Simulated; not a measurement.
# A thicker film of RbCl (001) from two thinner ones

In a field along its normal an insulating film takes a dipole p. Written as a length, p/(ε₀AE), it should grow by 1 − 1/ε for each ångström added.

Set-up. Plane waves with PAW datasets (the program's set soft_2), PBE; rocksalt films relaxed at a bulk in-plane lattice constant near the measured one, then held in weak fields of both signs with a dipole correction (A is the cell's area, E the outer field).

```tsv
run	distance between the outer atoms (Å)	p/(ε₀AE) (Å)
3 units	6.709	5.833
5 units	13.448	9.640
8 units	23.561	?
```

Q: Estimate the withheld value from the rows shown.

Two rows fix a line: slope = (9.640 − 5.833) / (13.448 − 6.709) = 0.5649, intercept 2.0432. That slope means ε = 1/(1 − 0.5649) = 2.30. At 23.561 it gives 0.5649 × 23.561 + 2.0432 = 15.353 Å, beyond the rows fitted. Rounding of the rows alone allows about ±0.003 Å there; two rows can't show whether the line holds.

The run itself gives 15.351 Å: a miss of −0.002 Å, or 0.0 % of the value. The length is met to within 1 %, though ε is more sensitive than the length: the two thickest films give ε = 2.30.

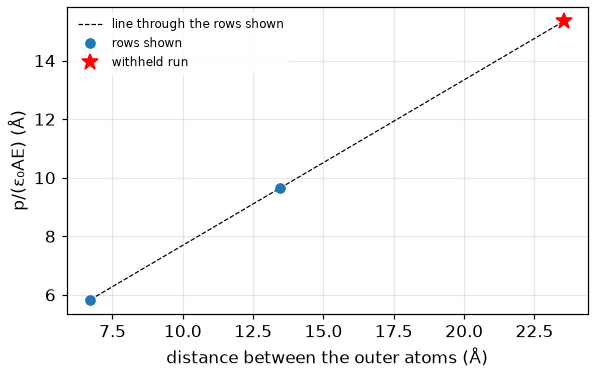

The fit and the withheld run.

**Limits.** This is the electronic response alone. A unit is one step of the cut along the normal (a plane, a pair of planes or a cell), and the layers relax along it, away from their bulk spacing where the functional's lattice constant differs from the one held.

Measured cost of this study's runs, whether or not they are used above (RbCl), all on 4 threads of Arm Neoverse V1, shared host:

| run | level | atoms | k-mesh | cutoff | runs | wall time |
| --- | --- | --- | --- | --- | --- | --- |
| relaxation of atoms | PBE | 6 | 6×6×1 | 420 eV | 3 | 11 to 12 s each |
| SCF | PBE | 6 | 6×6×1 | 420 eV | 3 | 4.4 to 5.1 s each |
| relaxation of atoms | PBE | 10 | 6×6×1 | 420 eV | 3 | 22 to 27 s each |
| SCF | PBE | 10 | 6×6×1 | 420 eV | 3 | 10 to 12 s each |
| relaxation of atoms | PBE | 16 | 6×6×1 | 420 eV | 3 | 59 to 92 s each |
| SCF and DOS | PBE | 16 | 6×6×1 | 420 eV | 1 | 27 s |
| SCF | PBE | 16 | 6×6×1 | 420 eV | 2 | 29 to 30 s each |
| SCF and bands | PBE | 2 | 8×8×8 | 420 eV | 1 | 0.88 s |
| align-bands (post-processing) | PBE | 16 | – | – | 2 | 0.06 to 0.08 s each |
| SCF | HSE06 | 2 | 6×6×6 | 420 eV | 1 | 8.2 s |

[Logs are printed without paths, hosts, clocks, repeated set-up lines and the standing remarks that a program may print on its own settings, such as how far it seeks lower states.]
